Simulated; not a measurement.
B2FH3OSi (SMILES FB1BO[SiH2]1)

```yaml
atoms:
  - { symbol: F, position_ang: [-0.6346, -0.9121, 2.2356] }
  - { symbol: B, position_ang: [-0.2292, -0.3672, 1.1199] }
  - { symbol: B, position_ang: [0.8486, 0.8909, 0.5685] }
  - { symbol: O, position_ang: [0.6444, 0.7667, -0.7759] }
  - { symbol: Si, position_ang: [-0.4996, -0.5130, -0.8974] }
  - { symbol: H, position_ang: [1.6073, 1.7123, 0.9968] }
  - { symbol: H, position_ang: [-1.7221, -0.0189, -1.5887] }
  - { symbol: H, position_ang: [0.0773, -1.6157, -1.7146] }
```

Geometry: PBE0-D4/def2-TZVP.

The calculation used an electronic-structure code, RKS PBE0-D4/def2-TZVPP.

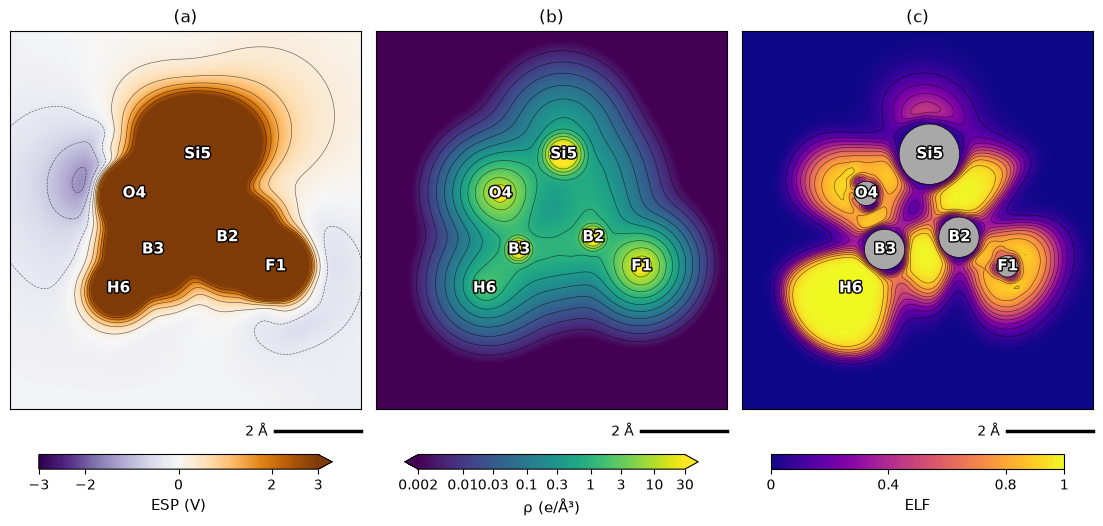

Figure 1. (a) molecular electrostatic potential; (b) electron density; (c) electron localisation function on the plane of atoms O4, B3 and H6. Grey discs cover the atomic cores in the ELF map.

Read the bonding off the picture.

- The plane passes through F, B, O, Si and H nuclei.
- B–F (1.31 Å): ρ at the midpoint is about 2.3 e/Å³; the ELF peaks at about 0.85 between the atoms: a shared but strongly polarised pair.
- B–O (1.37 Å): the density is about 2.1 e/Å³ at the midpoint; the ELF peaks at about 0.85 between the atoms, as expected for a short, strongly polar bond.
- Si–O (1.72 Å): ρ at the midpoint is about 1 e/Å³; the ELF peaks at about 0.90 between the atoms: a polar covalent bond.
- B–B (1.75 Å): ρ is about 1 e/Å³ halfway; the ELF peaks at about 1 between the atoms, as expected for a covalent bond.
- Si–B (2.04 Å): the density is about 0.73 e/Å³ at the midpoint; the ELF peaks at about 0.95 between the atoms: localised, covalent bonding.
- The ELF also peaks beside F1 and O4, away from the bonds: lone-pair regions.
- In this plane, outside the dense part of the molecule, the potential is most negative (−1.5 V) near O4.

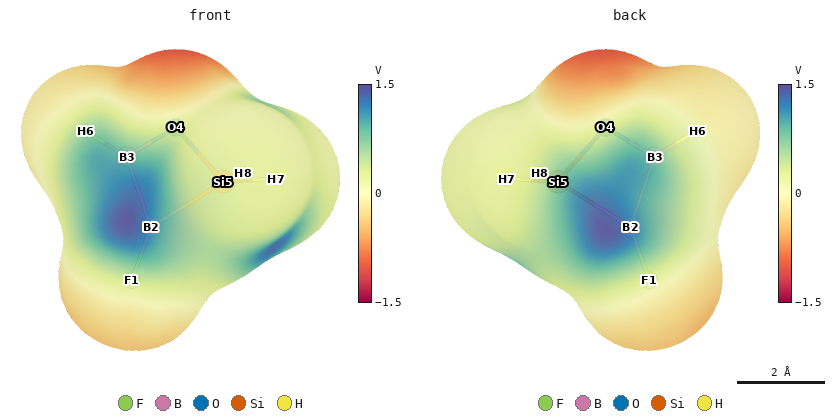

Figure 2. The electrostatic potential painted on the density surface at 0.001 e/bohr³, seen from the front and from behind; the colour scale runs from red (negative) to blue (positive).

Describe the electrostatic potential map.

The most negative region (about −1.0 V) lies over O4, the most positive (about +1.4 V) over B2.

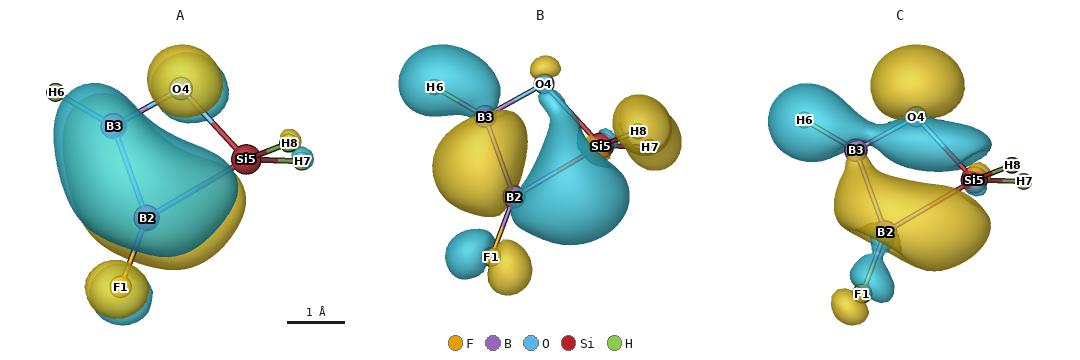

Figure 3. Three frontier orbitals at ±0.1 Å⁻³ᐟ² (yellow and cyan are the two phases), in no order.

Which picture is the HOMO−1, the HOMO and the LUMO?

C is the HOMO−1 (−9.17 eV). Its weight (Hirshfeld) is mainly on O4 (about 45 %), B2 (about 20 %), Si5 (about 15 %), B3 (about 10 %) and H6 (about 5 %). B is the HOMO (−7.05 eV). Its weight (Hirshfeld) is mainly on B2 (about 30 %), Si5 (about 25 %), B3 (about 20 %), F1 (about 10 %) and H6 (about 5 %). A is the LUMO (−2.74 eV). Its weight (Hirshfeld) is mainly on B2 (about 40 %), B3 (about 25 %), O4 (about 10 %) and F1 (about 10 %).

What is the HOMO–LUMO gap?

4.31 eV between the orbital energies.

Time and hardware: a run of the PBE0-D4/def2-TZVPP single point behind this (8 atoms in its input) took 1.7 s on 2 threads of Intel Xeon Platinum 8581C. Command: `dft run in.yaml --threads 2 --pin off --events-out ev --progress --plain --max-ram 4352MiB`. The host was shared with other jobs. The program was a development build.
